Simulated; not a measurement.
# Calculations on PaSiNi

**1. Relaxation**

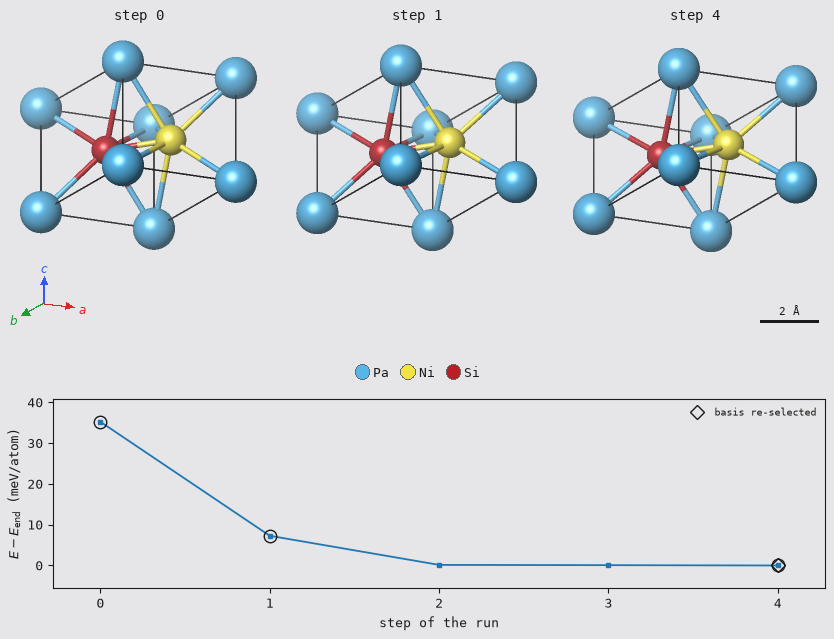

Frames of a relaxation of solid PaSiNi (built on the BaPtSb type) (coarse preliminary run), marked on the history of the run. Style: ball-and-stick. Shown: the cell of the calculation, from a free direction.

All numbers below come from DFT PBEsol, scalar-relativistic, plane waves, PAW. (plane-wave cutoff 420 eV; k-point mesh 6 × 6 × 4; occupations gaussian; smearing width 0.05 eV; collinear spin; cell relaxed at fixed volume; force threshold 0.04 eV/Å; at most 40 steps)

Describe the path.

Answer. The atoms keep their places relative to the cell (all moves are under 0.005 Å). The drawn cell changes at constant volume: a = b 4.093 → 4.248 Å (+3.8 %), c 4.408 → 4.093 Å (−7.1 %). Near-neighbour distances that change, for instance: Ni–Si 2.363 → 2.453 Å, Pa–Si 3.232 → 3.194 Å, Ni–Pa 3.232 → 3.194 Å. The space group stays P-6m2 (No. 187). After 3 accepted moves (4 points after the start) the energy has fallen by 35.2 meV per atom. All forces vanish by symmetry, so only the cell relaxes. Pressure: −19.84 GPa at the start and −21.58 GPa at the end. The SCF was repeated once at an unchanged geometry on a basis and grid sized afresh for the cell, which shifted the energy by 0.1 meV per atom at most. The program noted that the starting moments weren't kept. From step 0 to 1: energy −28.0 meV per atom. From step 1 to 4: energy −7.3 meV per atom.

**2. Relaxation**

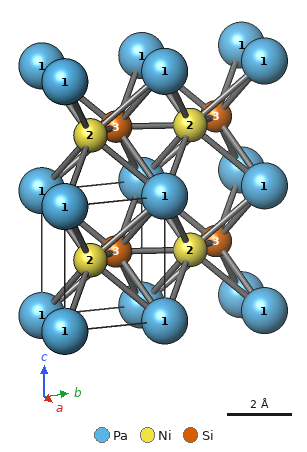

Starting structure of solid PaSiNi (built on the BaPtSb type) (coarse preliminary run). The picture is a ball-and-stick view of the cell of the calculation, repeated 1 × 2 × 2 with one cell outlined, seen slightly off an axis.

Case: volume 19.246 Å^3/atom.

These are results of DFT PBEsol, scalar-relativistic, plane waves, PAW, not measurements.

Input file:
```yaml
crystal:
  lattice:
    - [4.1052808544, -1.0e-10, 0.0]
    - [-2.0526404271, 3.5552775096, 0.0]
    - [0.0, 0.0, 3.9558248348]
  atoms:
    - { symbol: Pa, position: [0.0, 0.0, 0.0], spin: 0.05 }
    - { symbol: Ni, position: [0.6666666667, 0.3333333333, 0.5], spin: 0.05 }
    - { symbol: Si, position: [0.3333333333, 0.6666666667, 0.5] }
basis:
  ecutwfc: 420
  ecutrho_ratio: 4
kpoints:
  mp_grid: { grid: [6, 6, 4] }
hamiltonian:
  xc: pbesol
scf:
  occupations: { method: gaussian, width: 0.05 }
output:
  forces: true
  stress: true
  eigenvalues: true
  populations: true
magnetization:
  spin_polarized: true
relax:
  f_tol: 0.04
  max_steps: 40
  cell: { stress_tol: 0.4, fix: [volume] }
```

Run as
```bash
dft run input.yaml --threads 4 --pin off --max-ram 4096MiB --backend cpu --events-out ev --progress --plain --runs-dir out
```

What does the optimiser find from here?

After 1 accepted move (2 points after the start) the energy has fallen by 0.3 meV per atom. All forces vanish by symmetry, so only the cell relaxes. Pressure: −14.42 GPa at the start and −14.51 GPa at the end. At 1 point the geometry stayed and the basis and grid were re-selected for the new cell (energy shift of less than 0.05 meV per atom at most each time). No atom moves by more than 0.005 Å relative to the cell. The drawn cell changes at constant volume: a = b 4.105 → 4.116 Å (+0.3 %), c 3.956 → 3.936 Å (−0.5 %). Near-neighbour distances that change, for instance: Ni2–Si3 2.370 → 2.376 Å. The space group stays P-6m2 (No. 187). The program noted that the starting moments weren't kept.

Final geometry:

```xyz
3
Lattice="4.1157 0.0000 0.0000 -2.0579 3.5643 0.0000 0.0000 0.0000 3.9358" Properties=species:S:1:pos:R:3 pbc="T T T"
Pa    4.1157    0.0000    3.9358
Ni    2.0579    1.1881    1.9679
Si    0.0000    2.3762    1.9679
```

Limits of the set-up: the k-point mesh is coarse for a cell with partly filled bands.

**3. A change**

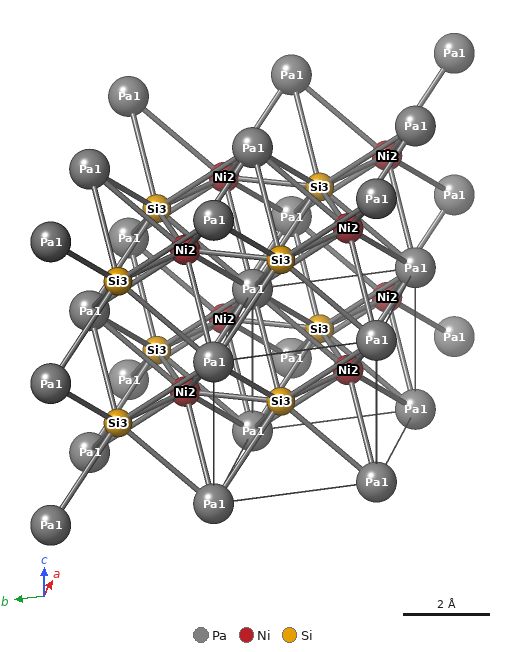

This is crystalline PaSiNi (built on the BaPtSb type). A ball-and-stick model of the cell of the calculation, repeated 2 × 2 × 2 with one cell outlined, seen from a free direction.

Computed with an electronic-structure code, DFT PBEsol, scalar-relativistic, plane waves, PAW. Settings: plane-wave cutoff 420 eV; k-point mesh 10 × 10 × 8; occupations gaussian; smearing width 0.05 eV; collinear spin.

Now this is done to it. The volume is changed by −4.1 %. The cell's shape and the atoms are relaxed at that volume.

Input
```yaml
crystal:
  lattice:
    - [3.9502475427, -1.0e-10, 0.0]
    - [-1.9751237712, 3.4210147233, 0.0]
    - [0.0, 0.0, 3.6420021111]
  atoms:
    - { symbol: Pa, position: [0.0, 0.0, 0.0], spin: 0.05 }
    - { symbol: Ni, position: [0.6666666667, 0.3333333333, 0.5], spin: 0.05 }
    - { symbol: Si, position: [0.3333333333, 0.6666666667, 0.5] }
basis:
  ecutwfc: 420
  ecutrho_ratio: 4
kpoints:
  mp_grid: { grid: [10, 10, 8] }
hamiltonian:
  xc: pbesol
scf:
  occupations: { method: gaussian, width: 0.05 }
output:
  forces: true
  stress: true
  eigenvalues: true
  populations: true
magnetization:
  spin_polarized: true
relax:
  f_tol: 0.01
  max_steps: 40
  cell: { stress_tol: 0.1, fix: [volume] }
```

Run as
```bash
dft run input.yaml --threads 4 --pin off --max-ram 4096MiB --backend cpu --events-out ev --progress --plain --runs-dir out
```

> Predict the response.

The energy rises by 14.0 meV per atom. The pressure goes from −0.2 to 6.8 GPa. The volume changes by −4.1 %, with a = b 3.999 → 3.958 Å (−1.0 %), c 3.706 → 3.628 Å (−2.1 %). The atoms keep their places relative to the cell (all moves are under 0.005 Å). Some distances before and after: Ni–Pa 2.960 → 2.918 Å, Pa–Si 2.960 → 2.918 Å, Ni–Si 2.309 → 2.285 Å. The space group stays P-6m2 (No. 187).

Drawn alike, the variant:

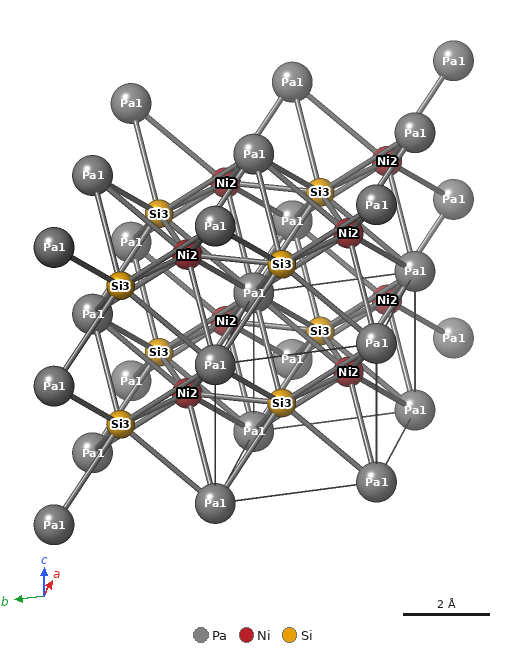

Run times: 4 timed runs behind this (PBEsol fixed-volume relaxation; inputs of 3 atoms) took 8 to 28 s of wall time each, on 4 threads (processor not recorded). The program was a development build.
